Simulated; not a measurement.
# States layer by layer in F/Mg(0001)

The density of states of F/Mg(0001), projected onto the atoms of each layer (PBE, 6 × 6 k-points in the plane). Symbols along the top name the layers, the dashed line is the Fermi level. The brightest or darkest 1 % of values share one colour.

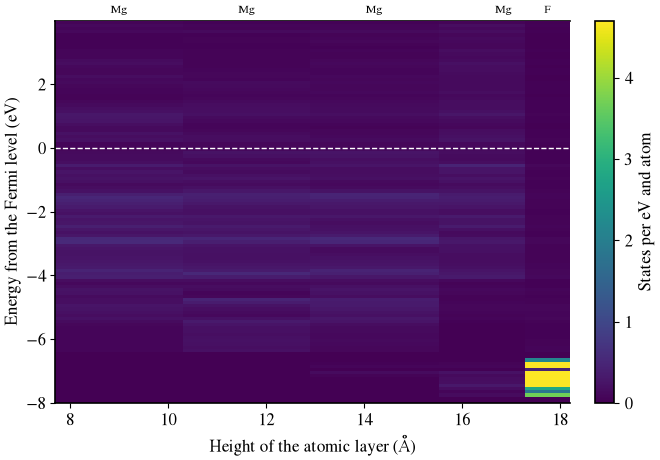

The filled F states in this window gather around −7.1 eV: 95 % of them lie within 0.75 eV of it. Within 1 eV of the Fermi level the Mg layers at 9.0 and 16.8 Å have the most states, 0.17 per eV and atom, and the F layer at 17.7 Å the fewest, 0.03. There is one F atom to 17.8 Å² of surface. F sits on the upper face alone, in fcc hollows; whether it would rather sit elsewhere isn't told here. The lower face is bare.

Values given without a source come from calculations.

Cost of the run (relaxation of atoms and DOS, PBE, Mg8F, 18 atoms, k-mesh 6×6×1, cutoff 420 eV): 1.9 min of wall time on 4 threads of Arm Neoverse V1, shared host.
